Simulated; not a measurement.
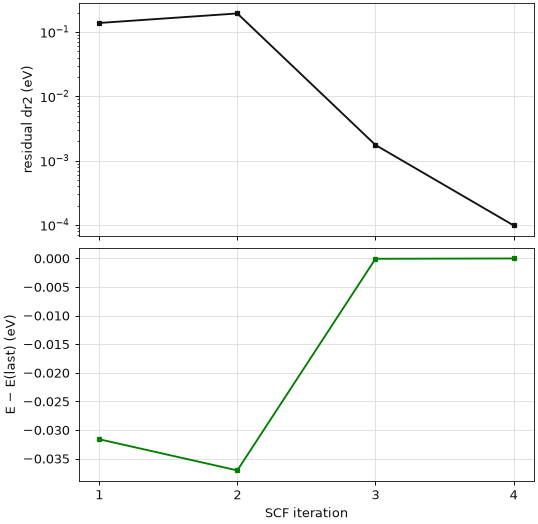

The plot shows the SCF iterations of a calculation: density residual dr2, Harris–Foulkes energy less its last value. The starting density is a sum of atomic densities corrected by a trained network.

TiO$_{2}$ (6 atoms in the cell), run with an electronic-structure code.

```
crystal:
  lattice:
    - [-1.888898814, 1.888898814, 4.7917154373]
    - [1.888898814, -1.888898814, 4.7917154373]
    - [1.888898814, 1.888898814, -4.7917154373]
  atoms:
    - { symbol: Ti, position: [0.75, 0.25, 0.5] }
    - { symbol: Ti, position: [0.0, 0.0, 0.0] }
    - { symbol: O, position: [0.5427139635, 0.0427139635, 0.5] }
    - { symbol: O, position: [0.7927139635, 0.7927139635, 0.0] }
    - { symbol: O, position: [0.2072860365, 0.2072860365, 0.0] }
    - { symbol: O, position: [0.9572860365, 0.4572860365, 0.5] }
kpoints:
  mp_grid: { grid: [6, 6, 6] }
hamiltonian:
  xc: pbesol
scf:
  occupations: { method: fixed }
  n_extra_bands: 5
  eigensolver: { kind: dense }
output:
  forces: true
  stress: true
  eigenvalues: true
```

Launched with:
```bash
dft run input.yaml --threads 4 --pin off --max-ram 4608MiB --backend cpu --events-out ev --progress --plain --runs-dir out
```

Question: Did the calculation converge?

Answer: It was still iterating, at step 4, when the time limit ended it. The residual is still falling at the last step (down to 10⁻⁴).

Time and hardware: the run behind this (6 atoms in its input) was stopped at its time limit after 56 s of wall time on 4 threads of Arm Neoverse V2, with a peak memory of 1.6 GiB. The host was shared with other jobs. The program was a development build.
